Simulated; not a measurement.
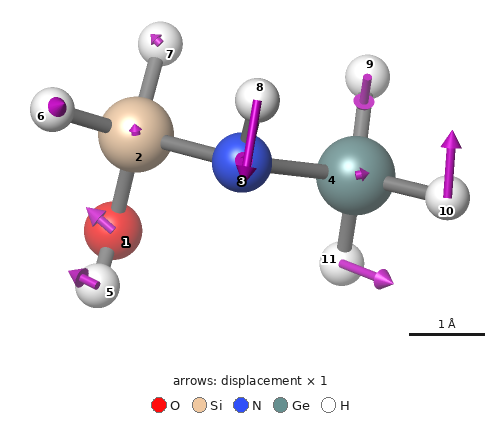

This is a relaxation of GeSiNH7O (coarse preliminary run). The starting structure is drawn; purple arrows show the displacements, at their true length. The two geometries are superimposed by the best rigid fit.

A ball-and-stick model, seen at a tilt.

The start comes from a force field.

Computed with RKS PBE-D4/def2-SVP.

Input
```yaml
crystal:
  periodic: [false, false, false]
  atoms:
    - {symbol: O, position_ang: [-1.809300, 0.816500, -0.788400]}
    - {symbol: Si, position_ang: [-0.874300, 0.891600, 0.571100]}
    - {symbol: N, position_ang: [0.011200, -0.681600, 0.794300]}
    - {symbol: Ge, position_ang: [1.218000, -0.868300, -0.653700]}
    - {symbol: H, position_ang: [-2.437800, 0.085400, -0.620500]}
    - {symbol: H, position_ang: [-1.645400, 1.135200, 1.774600]}
    - {symbol: H, position_ang: [0.134400, 1.980000, 0.466700]}
    - {symbol: H, position_ang: [0.624100, -0.620400, 1.646800]}
    - {symbol: H, position_ang: [2.152000, 0.372500, -0.655800]}
    - {symbol: H, position_ang: [2.006400, -2.157100, -0.524700]}
    - {symbol: H, position_ang: [0.446000, -0.926800, -2.002300]}
basis:
  gaussian: {orbitals: def2-SVP}
hamiltonian: {xc: pbe, dispersion: d4}
relax: {f_tol: 0.03, max_steps: 200}
```

Command:
```bash
dft run in.yaml --threads 4 --pin off --events-out ev --progress --plain --max-ram 10444MiB
```

Question: Atoms of which element are displaced furthest, and by how much?

Answer: Hydrogen: up to 1.15 Å, against 0.49 Å for oxygen.

Question: Describe the change and its energy.

Answer: The atom that moves furthest after the best rigid fit is H8 (1.15 Å). Largest moves by element: H 1.15 Å, O 0.49 Å, N 0.30 Å, Ge 0.19 Å, Si 0.16 Å. Some distances before and after: Si2–N3 1.819 → 1.742 Å, Si2–H6 1.450 → 1.508 Å, Ge4–H10 1.516 → 1.554 Å, N3–Ge4 1.894 → 1.858 Å. Bond angles that change, for instance: Si2–N3–Ge4 107.6° → 126.9°, Ge4–N3–H8 104.7° → 115.1°, Si2–O1–H5 104.9° → 114.8°. The energy falls by 9.87 kcal/mol in 21 accepted moves (24 points after the start). The largest force component goes from 1.7 to 0.02 eV/Å. The line search rejected the trial steps at points 3, 10, 17 of the run, counted from 0. The forces were under the threshold at step 9 (counted from 0), but the run went on from there.

Cost: the run behind this (11 atoms in its input) needed 29 s on 4 threads of Arm Neoverse V2. The host was shared, and the program was a development build.
